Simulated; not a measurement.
# Counting the atoms in a cell of BiSb

BiSb (space group Imm2, No. 44), with a = 4.460 Å, b = 6.393 Å and c = 4.813 Å. The picture shows the structure after relaxing cell and atoms with PBE.

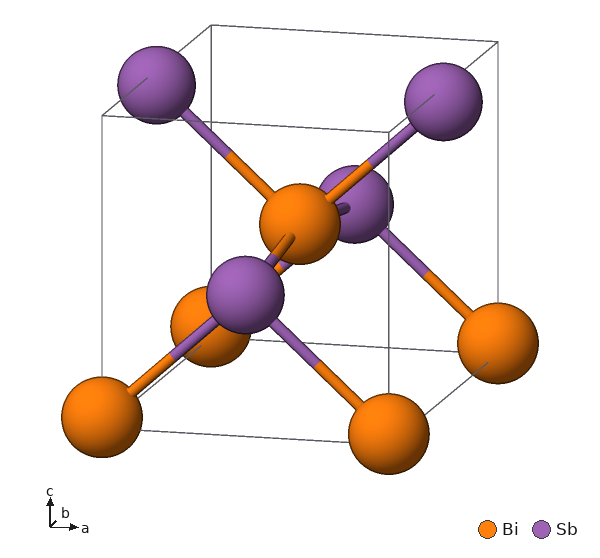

An atom on a face belongs half to this cell, one on an edge a quarter and one at a corner an eighth, since the neighbouring cells share it. That gives:

| element | place | drawn | share of each | atoms |
| --- | --- | --- | --- | --- |
| Bi | on an edge | 4 | 1/4 | 1 |
| Bi | inside | 1 | 1 | 1 |
| Sb | on a face | 4 | 1/2 | 2 |

So the cell holds 2 Bi and 2 Sb, which is two formula units of BiSb.

Its volume is 137.21 Å³ and the atoms in it weigh 661.48 u, so the density is 661.48 × 1.6605 / 137.21 = 8.01 g/cm³.

This arrangement was built for the calculation; it isn't taken from a measured crystal.

The run (cell relaxation, PBE, BiSb, 2 atoms, k-mesh 12×12×12, cutoff 420 eV) took 66 s on 4 threads of Arm Neoverse V2, shared host.
